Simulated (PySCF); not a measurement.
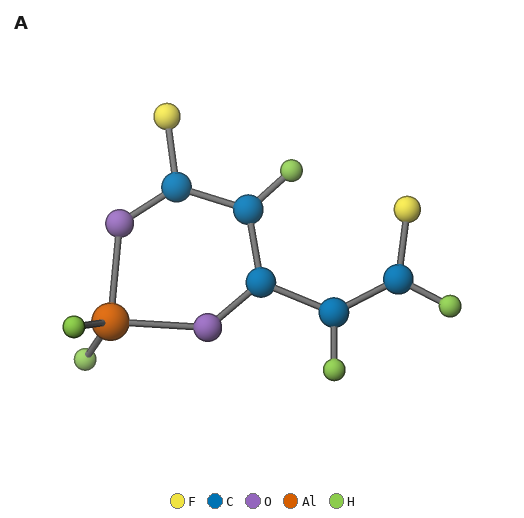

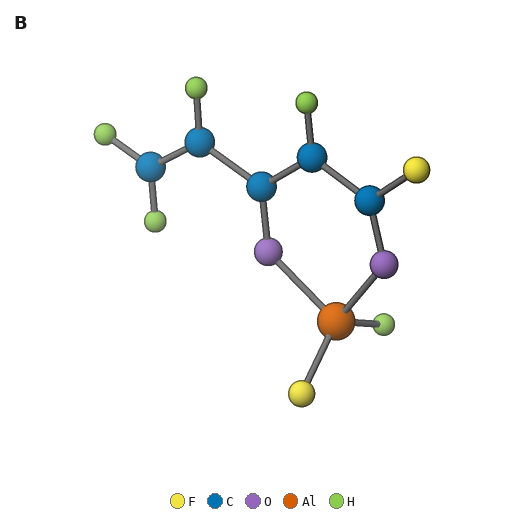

2 stationary structures of one formula. Geometries: GFN2-xTB. Electronic energies: PBE0/pcSseg-1 (PySCF 2.14.0), without zero-point energy. No frequency run is at hand to confirm each as a minimum. Each is one conformer, not always the lowest.

Which structure is the most stable?

Answer. B is lowest; A lies 61.7 kcal/mol above it.

The geometry is semi-empirical. Around Al such bond lengths and angles can be off by a tenth of an ångström or more and by several degrees, and values that hang on the shape move with them.

Time and hardware: of two timed runs behind this (PBE0/pcSseg-1 NMR shielding; inputs of 15 atoms), the shorter needed 35 s of wall time and the longer 39 s, on one thread of Arm Neoverse V2. The hosts were shared, so the times are rough.
